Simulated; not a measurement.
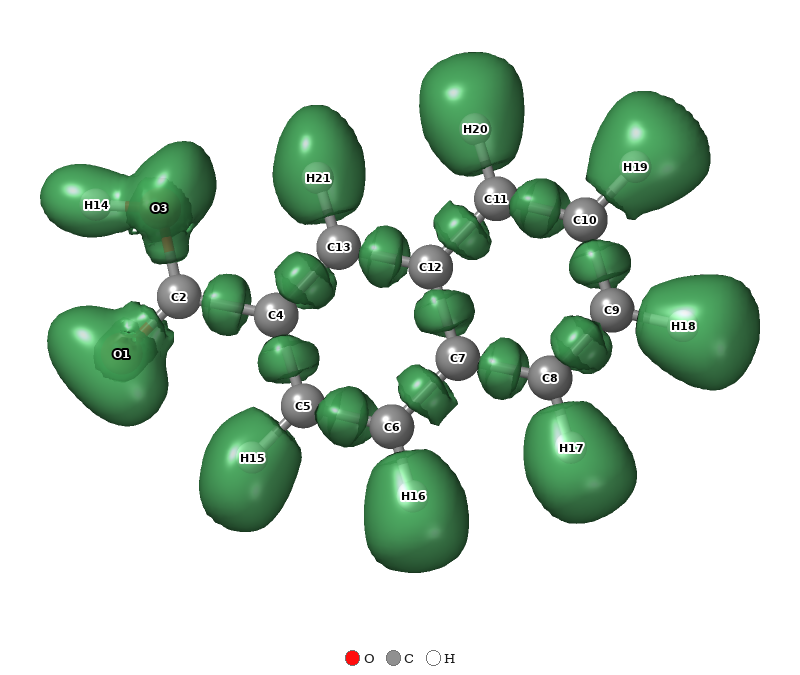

C11H8O2. Isosurface of the electron localisation function at 0.75 (green), seen across its widest extent. Only the valence region is drawn (cores and ρ < 0.01 e/Å³ removed).

Geometry: PBE0-D4/def2-TZVP.

Theory: RKS PBE0-D4/def2-TZVPP.

The calculation's input:

```
crystal:
  periodic: [false, false, false]
  atoms:
    - {symbol: O, position_ang: [-0.635048, 0.087549, -4.136168]}
    - {symbol: C, position_ang: [0.164425, -0.117349, -3.259123]}
    - {symbol: O, position_ang: [1.434052, -0.478442, -3.520254]}
    - {symbol: C, position_ang: [-0.126822, -0.004365, -1.814653]}
    - {symbol: C, position_ang: [-1.434538, 0.370555, -1.435094]}
    - {symbol: C, position_ang: [-1.757777, 0.489469, -0.116150]}
    - {symbol: C, position_ang: [-0.797886, 0.241823, 0.891691]}
    - {symbol: C, position_ang: [-1.101512, 0.356322, 2.264319]}
    - {symbol: C, position_ang: [-0.147995, 0.109127, 3.213583]}
    - {symbol: C, position_ang: [1.155926, -0.264785, 2.835760]}
    - {symbol: C, position_ang: [1.480768, -0.384138, 1.513389]}
    - {symbol: C, position_ang: [0.518473, -0.135612, 0.510140]}
    - {symbol: C, position_ang: [0.826666, -0.251336, -0.859312]}
    - {symbol: H, position_ang: [1.506754, -0.519929, -4.483250]}
    - {symbol: H, position_ang: [-2.161032, 0.557486, -2.215887]}
    - {symbol: H, position_ang: [-2.761257, 0.777158, 0.178344]}
    - {symbol: H, position_ang: [-2.106024, 0.644277, 2.555323]}
    - {symbol: H, position_ang: [-0.394074, 0.200658, 4.265279]}
    - {symbol: H, position_ang: [1.900789, -0.457503, 3.598991]}
    - {symbol: H, position_ang: [2.483180, -0.671718, 1.214784]}
    - {symbol: H, position_ang: [1.828431, -0.538548, -1.154812]}
basis:
  gaussian: {orbitals: def2-TZVPP}
hamiltonian: {xc: pbe0, dispersion: d4}
output: {orbitals: {seedname: orbitals}}
```

Launched as:

```sh
dft run in.yaml --threads 5 --pin off --events-out ev --progress --plain --max-ram 66560MiB --backend cuda --devices 0, --max-vram 37GiB
```

**Where are the electrons localised?**

At this value the surface marks out twelve regions between bonded C–C atoms (shared pairs), seven regions around hydrogen nuclei, one region on O in which the atom's valence shell and bonds are merged and one joined region spread over several atoms (H, O), in which their bonds and any lone pairs are merged.

Values along some short contacts:
C–O (1.20 Å): the ELF peaks at about 0.85 between the atoms; a short, multiple covalent bond. C–C (1.36 Å): the ELF peaks at about 0.95 between the atoms (a covalent bond).

The PBE0-D4/def2-TZVPP single point behind this (21 atoms in its input) took 13 s of wall time on one NVIDIA H100 GPU, with 5 threads of AMD EPYC 7R13. The host and GPU were shared with other jobs. The program was a development build.
